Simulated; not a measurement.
# H$_{7}$NO$_{2}$Si$_{2}$: what the fields show

Input file:

```
crystal:
  periodic: [false, false, false]
  atoms:
    - { symbol: Si, position_ang: [0.0, 0.0, 0.0] }
    - { symbol: O, position_ang: [0.0, 0.0, 1.68] }
    - { symbol: Si, position_ang: [-1.3147, -0.4067, 2.6436] }
    - { symbol: H, position_ang: [-2.239, -1.2403, 1.8804] }
    - { symbol: H, position_ang: [-0.8506, -1.1432, 3.8157] }
    - { symbol: H, position_ang: [-1.9987, 0.8095, 3.0733] }
    - { symbol: H, position_ang: [1.3768, 0.0, -0.4862] }
    - { symbol: "N", position_ang: [-0.8572, 1.4851, -0.6061] }
    - { symbol: H, position_ang: [-1.8773, 1.43, -0.8888] }
    - { symbol: H, position_ang: [-0.3367, 2.4058, -0.6766] }
    - { symbol: O, position_ang: [-0.7913, -1.3709, -0.5594] }
    - { symbol: H, position_ang: [-1.2459, -1.8365, 0.2129] }
basis:
  gaussian: { orbitals: "6-31G*" }
hamiltonian:
  xc: b3lyp
  dispersion: d4
relax:
  f_tol: 0.02
  max_steps: 40
output:
  orbitals: {}
```

Run with:

```sh
dft run input.yaml --threads 2 --pin off --max-ram 3072MiB --backend cpu --events-out ev --progress --plain --runs-dir out
```

The fields are those of the run's last geometry, not of the input's.

Level of theory: RKS B3LYP-D4/6-31G*.

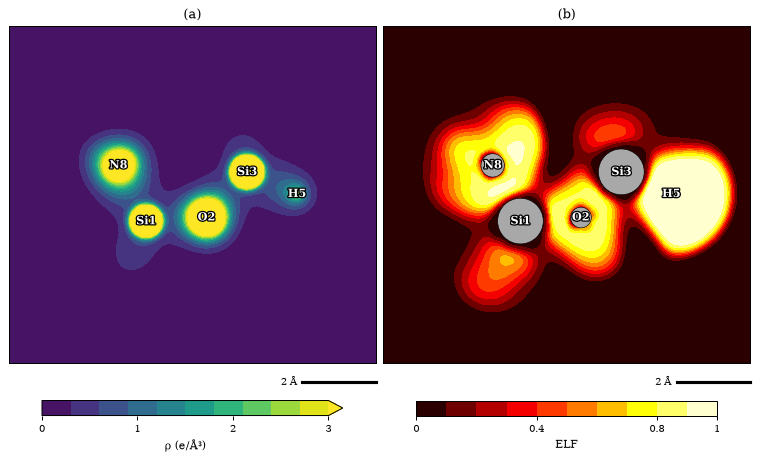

Figure 1. (a) electron density; (b) electron localisation function on the plane of atoms O2, Si3 and H5. Grey discs cover the atomic cores in the ELF map.

> Read the bonding off the picture.

- The plane passes through Si, O, H and N nuclei.
- Si–O (1.66 Å): ρ is about 1.1 e/Å³ halfway; the ELF peaks at about 0.85 between the atoms, as expected for a shared but strongly polarised pair.
- Si–N (1.71 Å): ρ is about 1.1 e/Å³ halfway; the ELF peaks at about 0.90 between the atoms; a shared but strongly polarised pair.
- Si–H (1.49 Å): ρ is about 0.8 e/Å³ halfway; the ELF climbs to about 1 towards the hydrogen, as it does in any bond to H.
- The ELF also peaks beside O2, away from the bonds: lone-pair regions.

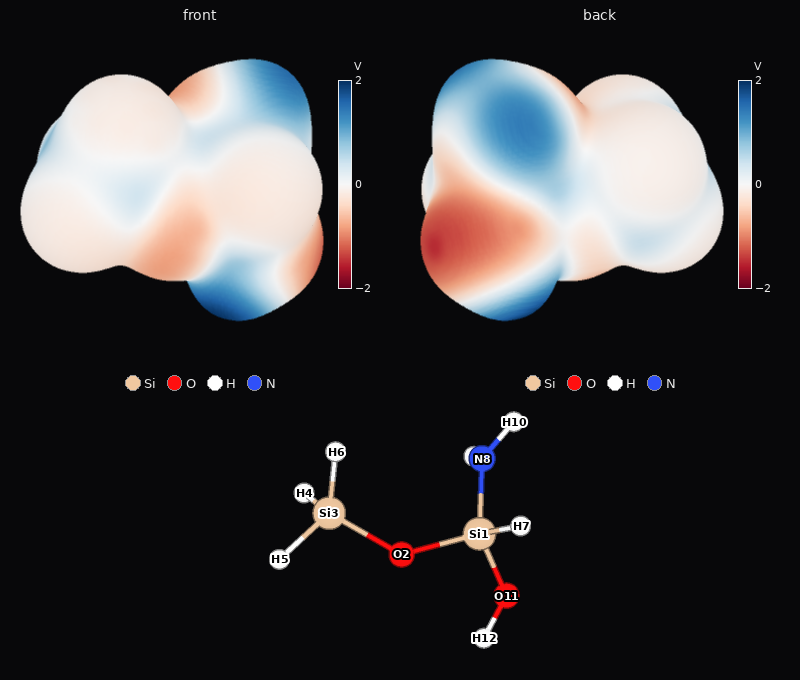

Figure 2. The molecular electrostatic potential painted on the density surface at 0.001 e/bohr³, seen from the front and from behind; red is negative and blue positive. The bare structure is drawn below in the same view.

> Which sites attract a positive test charge, and which a negative one?

A positive charge is drawn to the negative regions and a negative charge to the positive ones. The most negative region (about −1.4 V) lies over O11, the most positive (about +1.9 V) over H12. O11 is a likely acceptor of a hydrogen bond.

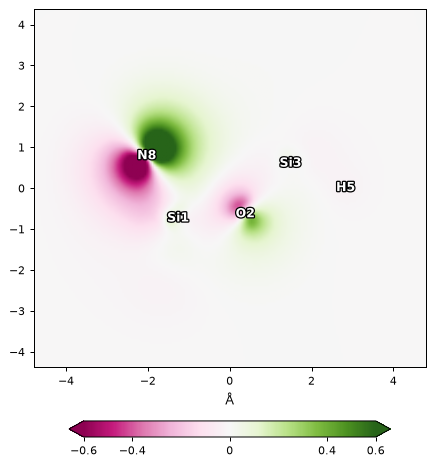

Figure 3. The HOMO on the plane of atoms O2, Si3 and H5 (values in Å⁻³ᐟ²; the overall sign is arbitrary).

> Describe this orbital and give its energy.

By Hirshfeld shares it lies mainly on N8 (about 70 %); largely a lone pair of N8. Its energy is −7.21 eV.

Time and hardware: the B3LYP-D4/6-31G* relaxation behind this (12 atoms in its input) took 2.5 min (wall time) on 2 threads of Intel Xeon Platinum 8259CL (Skylake/Cascade Lake), with a peak memory of 0.24 GiB. The host was shared, so the time is rough. The program was a development build.
